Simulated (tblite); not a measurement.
## SiH4O: geometry relaxation

The run: geometry relaxation of SiH4O, SMILES O[SiH3]. Method and program: GFN2-xTB geometry optimisation, gas phase (tblite 0.8.0).

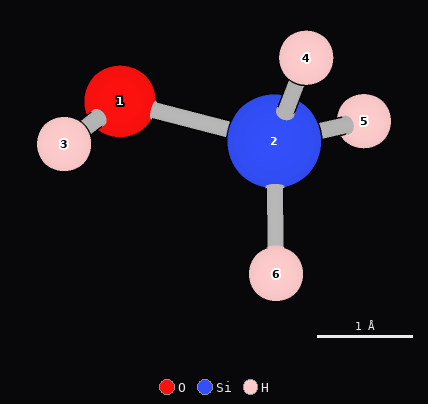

The structure as given in the input (ball-and-stick view, seen at a tilt; atoms are numbered from 1 in the order of the input).

Input:
```
{"job": {"kind": "relax", "xc": "GFN2-xTB", "basis": "xTB"}, "charge": 0, "multiplicity": 1}
O      1.189200    -0.611800    -0.282200
Si    -0.422700     0.001100    -0.017000
H      1.794200     0.121600     0.038300
H     -0.698100    -0.173800     1.403300
H     -1.402700    -0.746200    -0.804300
H     -0.453700     1.413100    -0.381300
```

The first line tells a small driver script what to run in tblite; the rest is the geometry in Å.

Machine: 1 CPU thread, shared host.

Launched with:
```bash
OMP_NUM_THREADS=1 python <driver script> task.json out
```

What the program printed:
```
step      E/eV     max force
  0    -214.20208    2.930
  1    -214.35973    1.676
  2    -214.41003    0.979
  3    -214.42318    0.541
  4    -214.44614    0.302
  5    -214.45419    0.356
  6    -214.46831    0.410
  7    -214.47766    0.311
  8    -214.48310    0.224
  9    -214.48692    0.195
 10    -214.49094    0.243
 11    -214.49491    0.231
 12    -214.49829    0.147
 13    -214.49986    0.095
 14    -214.50040    0.073
 15    -214.50090    0.068
 16    -214.50157    0.079
 17    -214.50213    0.072
 18    -214.50239    0.043
 19    -214.50249    0.033
 20    -214.50257    0.038
 21    -214.50272    0.054
 22    -214.50302    0.082
 23    -214.50348    0.109
 24    -214.50398    0.094
 25    -214.50436    0.035
 26    -214.50445    0.019
 27    -214.50449    0.019
 28    -214.50453    0.017
 29    -214.50459    0.027
 30    -214.50462    0.011
 31    -214.50463    0.004
```

Trajectory as extended XYZ (Å, eV, eV/Å), 16 of the 32 frames kept, from step=0 to step=31:
```
6
Properties=species:S:1:pos:R:3:forces:R:3 step=0 energy=-214.20208
O     1.1892   -0.6118   -0.2822   -1.1680   2.5160   0.9430
Si   -0.4227    0.0011   -0.0170    1.5300  -0.9600  -0.3000
H     1.7942    0.1216    0.0383   -0.7540  -1.6170  -0.6840
H    -0.6981   -0.1738    1.4033    0.0060   0.0320   0.1010
H    -1.4027   -0.7462   -0.8043    0.3110  -0.0400  -0.0270
H    -0.4537    1.4131   -0.3813    0.0750   0.0700  -0.0340
6
Properties=species:S:1:pos:R:3:forces:R:3 step=2 energy=-214.41003
O     1.1351   -0.5478   -0.2604   -0.0020  -0.0130  -0.1520
Si   -0.3790   -0.0240   -0.0240   -0.8600   0.4040   0.2370
H     1.7865    0.0852    0.0233    0.3690  -0.1240  -0.0390
H    -0.6973   -0.1726    1.4046    0.0320   0.0250  -0.0850
H    -1.3882   -0.7481   -0.8051    0.4210  -0.0670  -0.0100
H    -0.4509    1.4112   -0.3815    0.0390  -0.2240   0.0490
6
Properties=species:S:1:pos:R:3:forces:R:3 step=4 energy=-214.44614
O     1.1155   -0.5314   -0.2640   -0.0940   0.1720  -0.0270
Si   -0.4116   -0.0071   -0.0117    0.1530   0.0660   0.0870
H     1.8072    0.0682    0.0170    0.0110  -0.2570  -0.1030
H    -0.6962   -0.1708    1.4024   -0.0990   0.0100   0.2480
H    -1.3600   -0.7547   -0.8079    0.1000  -0.2240  -0.1770
H    -0.4486    1.3998   -0.3790   -0.0700   0.2330  -0.0290
6
Properties=species:S:1:pos:R:3:forces:R:3 step=6 energy=-214.46831
O     1.0867   -0.5027   -0.2698    0.1210  -0.0850  -0.0860
Si   -0.4318    0.0119    0.0056    0.1830  -0.0560  -0.0280
H     1.8293    0.0329    0.0035   -0.0740  -0.1310  -0.0430
H    -0.7028   -0.1681    1.4190   -0.1400   0.0300   0.2540
H    -1.3231   -0.7772   -0.8227    0.0730  -0.1330  -0.0770
H    -0.4521    1.4072   -0.3787   -0.1620   0.3760  -0.0190
6
Properties=species:S:1:pos:R:3:forces:R:3 step=8 energy=-214.48310
O     1.0738   -0.4900   -0.2808    0.0230  -0.1960  -0.1060
Si   -0.4388    0.0251    0.0174    0.0770   0.0000  -0.0560
H     1.8426    0.0005   -0.0081    0.0000  -0.0020   0.0300
H    -0.7159   -0.1637    1.4443   -0.0720   0.0790  -0.0540
H    -1.2904   -0.8010   -0.8373    0.1450   0.0430   0.0990
H    -0.4650    1.4330   -0.3786   -0.1730   0.0750   0.0870
6
Properties=species:S:1:pos:R:3:forces:R:3 step=10 energy=-214.49094
O     1.0757   -0.5012   -0.2930   -0.0320  -0.0320  -0.0250
Si   -0.4315    0.0301    0.0176    0.0190   0.0770   0.0130
H     1.8438   -0.0126   -0.0106   -0.0140  -0.0450   0.0110
H    -0.7273   -0.1558    1.4516    0.0120   0.0970  -0.2220
H    -1.2701   -0.8081   -0.8367    0.1140   0.0580   0.0930
H    -0.4844    1.4516   -0.3720   -0.0980  -0.1540   0.1300
6
Properties=species:S:1:pos:R:3:forces:R:3 step=12 energy=-214.49829
O     1.0742   -0.5124   -0.3064   -0.0060   0.1220   0.0500
Si   -0.4229    0.0396    0.0182    0.0080   0.0230   0.0060
H     1.8442   -0.0310   -0.0130   -0.0170  -0.0870  -0.0110
H    -0.7379   -0.1405    1.4435    0.0470   0.0730  -0.1190
H    -1.2402   -0.8115   -0.8295   -0.0150  -0.0130  -0.0100
H    -0.5112    1.4599   -0.3559   -0.0180  -0.1180   0.0830
6
Properties=species:S:1:pos:R:3:forces:R:3 step=14 energy=-214.50040
O     1.0695   -0.5075   -0.3086    0.0280   0.0390   0.0020
Si   -0.4233    0.0439    0.0194   -0.0110  -0.0410  -0.0400
H     1.8472   -0.0427   -0.0148    0.0390  -0.0310   0.0230
H    -0.7390   -0.1326    1.4373    0.0210   0.0450   0.0150
H    -1.2287   -0.8145   -0.8288   -0.0570  -0.0300  -0.0340
H    -0.5195    1.4573   -0.3476   -0.0210   0.0190   0.0330
6
Properties=species:S:1:pos:R:3:forces:R:3 step=17 energy=-214.50213
O     1.0700   -0.4982   -0.3116    0.0070  -0.0480  -0.0530
Si   -0.4259    0.0416    0.0144   -0.0110   0.0020  -0.0080
H     1.8575   -0.0568   -0.0114    0.0340   0.0220   0.0520
H    -0.7363   -0.1187    1.4354    0.0100   0.0000   0.0200
H    -1.2288   -0.8224   -0.8344   -0.0170   0.0030   0.0000
H    -0.5303    1.4586   -0.3355   -0.0230   0.0210  -0.0100
6
Properties=species:S:1:pos:R:3:forces:R:3 step=19 energy=-214.50249
O     1.0733   -0.5002   -0.3143   -0.0060   0.0090  -0.0220
Si   -0.4244    0.0400    0.0115    0.0060   0.0120   0.0070
H     1.8589   -0.0573   -0.0072   -0.0140  -0.0100   0.0280
H    -0.7347   -0.1153    1.4344    0.0200  -0.0100   0.0000
H    -1.2325   -0.8227   -0.8347    0.0020   0.0080   0.0050
H    -0.5344    1.4595   -0.3328   -0.0080  -0.0080  -0.0180
6
Properties=species:S:1:pos:R:3:forces:R:3 step=21 energy=-214.50272
O     1.0749   -0.5014   -0.3175    0.0040   0.0500   0.0060
Si   -0.4229    0.0399    0.0108    0.0030  -0.0050  -0.0010
H     1.8572   -0.0565   -0.0021   -0.0390  -0.0370   0.0080
H    -0.7318   -0.1159    1.4340    0.0230  -0.0090  -0.0020
H    -1.2351   -0.8209   -0.8338    0.0100   0.0070   0.0060
H    -0.5360    1.4588   -0.3345   -0.0010  -0.0070  -0.0160
6
Properties=species:S:1:pos:R:3:forces:R:3 step=23 energy=-214.50348
O     1.0762   -0.4957   -0.3314    0.0330   0.0890   0.0540
Si   -0.4211    0.0412    0.0088   -0.0120  -0.0270  -0.0210
H     1.8534   -0.0649    0.0181   -0.0670  -0.0670  -0.0300
H    -0.7184   -0.1159    1.4344    0.0240  -0.0070  -0.0060
H    -1.2386   -0.8180   -0.8326    0.0160   0.0000   0.0110
H    -0.5453    1.4573   -0.3404    0.0070   0.0130  -0.0080
6
Properties=species:S:1:pos:R:3:forces:R:3 step=25 energy=-214.50436
O     1.0746   -0.4812   -0.3455    0.0090   0.0190   0.0280
Si   -0.4228    0.0436    0.0069   -0.0080   0.0000  -0.0160
H     1.8515   -0.0832    0.0377   -0.0120  -0.0200  -0.0100
H    -0.7032   -0.1138    1.4360    0.0120  -0.0100  -0.0120
H    -1.2364   -0.8190   -0.8332    0.0000  -0.0130   0.0100
H    -0.5574    1.4577   -0.3451   -0.0010   0.0240   0.0010
6
Properties=species:S:1:pos:R:3:forces:R:3 step=27 energy=-214.50449
O     1.0738   -0.4761   -0.3486   -0.0120  -0.0130   0.0020
Si   -0.4240    0.0449    0.0058   -0.0010   0.0150  -0.0080
H     1.8523   -0.0909    0.0419    0.0150   0.0060   0.0090
H    -0.6994   -0.1121    1.4360    0.0060  -0.0130  -0.0130
H    -1.2341   -0.8214   -0.8335   -0.0050  -0.0110   0.0100
H    -0.5623    1.4596   -0.3446   -0.0030   0.0150   0.0000
6
Properties=species:S:1:pos:R:3:forces:R:3 step=29 energy=-214.50459
O     1.0737   -0.4734   -0.3507   -0.0180  -0.0150  -0.0090
Si   -0.4243    0.0471    0.0036    0.0030   0.0120  -0.0010
H     1.8521   -0.0960    0.0471    0.0200   0.0130   0.0120
H    -0.6948   -0.1128    1.4342   -0.0010  -0.0070  -0.0070
H    -1.2342   -0.8232   -0.8321   -0.0040  -0.0030   0.0060
H    -0.5663    1.4623   -0.3453    0.0000   0.0020  -0.0010
6
Properties=species:S:1:pos:R:3:forces:R:3 step=31 energy=-214.50463
O     1.0738   -0.4751   -0.3491   -0.0020   0.0000  -0.0030
Si   -0.4240    0.0477    0.0030    0.0000  -0.0010   0.0000
H     1.8518   -0.0936    0.0467    0.0040   0.0010   0.0010
H    -0.6947   -0.1150    1.4329   -0.0030  -0.0010   0.0000
H    -1.2357   -0.8230   -0.8306    0.0000   0.0000   0.0020
H    -0.5649    1.4630   -0.3460    0.0010   0.0000   0.0000
```

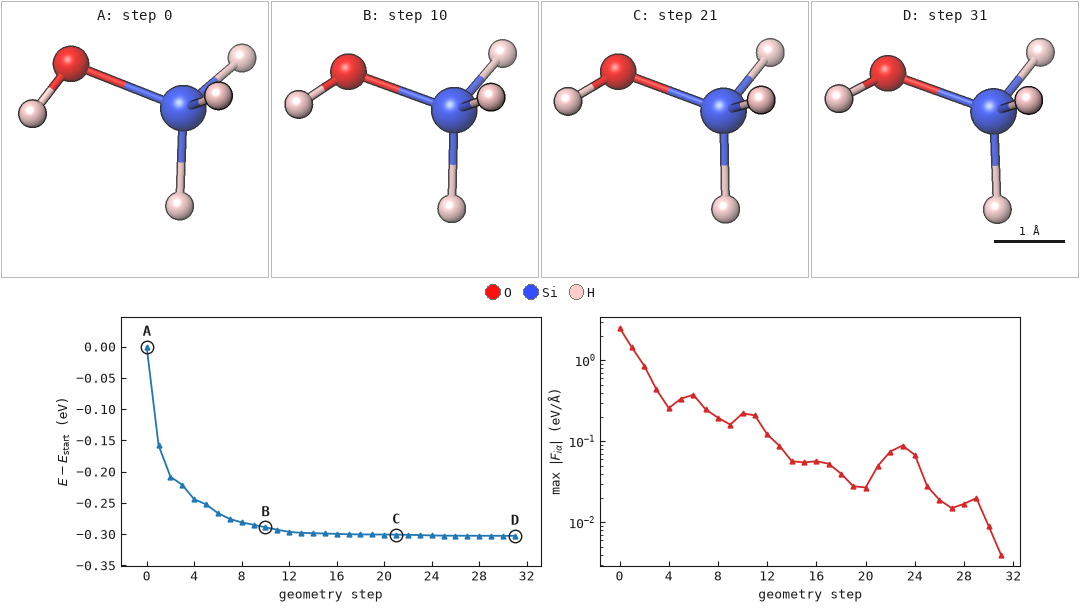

Frames of the relaxation (ball-and-stick view, seen at a tilt) above the curves, on which the letters mark them (steps are counted from 0).

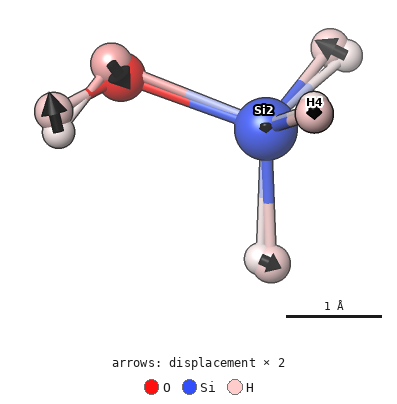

Start (faint) and end (solid) with the displacements as black arrows, magnified 2 times (ball-and-stick view, seen at a tilt). The two geometries are laid on each other by the best rigid fit. The largest move after the best rigid fit is that of H3, 0.22 Å. By element the largest moves are H 0.22 Å, O 0.19 Å, Si 0.05 Å. Among the contacts that change: O1–Si2 1.745 → 1.625 Å, O1–H3 1.003 → 0.953 Å, Si2–H5 1.462 → 1.453 Å, Si2–H4 1.457 → 1.464 Å. Among the angles that change: Si2–O1–H3 104.6° → 122.3°, O1–Si2–H5 111.0° → 101.4°, O1–Si2–H4 106.3° → 110.3°. The energy falls by 0.303 eV in 31 geometry steps. Largest force component: 2.5 eV/Å at the start, 0.004 eV/Å at the end. (Atoms are counted from 1 in the order of the input.)

Results in brief:

| quantity | value |
| --- | --- |
| outcome | converged |
| total energy | −214.5046 eV |
| peak memory | 0.19 GiB |

Time and hardware: the GFN2-xTB geometry optimisation behind this (6 atoms in its input) took 0.06 s of wall time on one thread of Arm Neoverse V2. The machine was shared with other jobs.
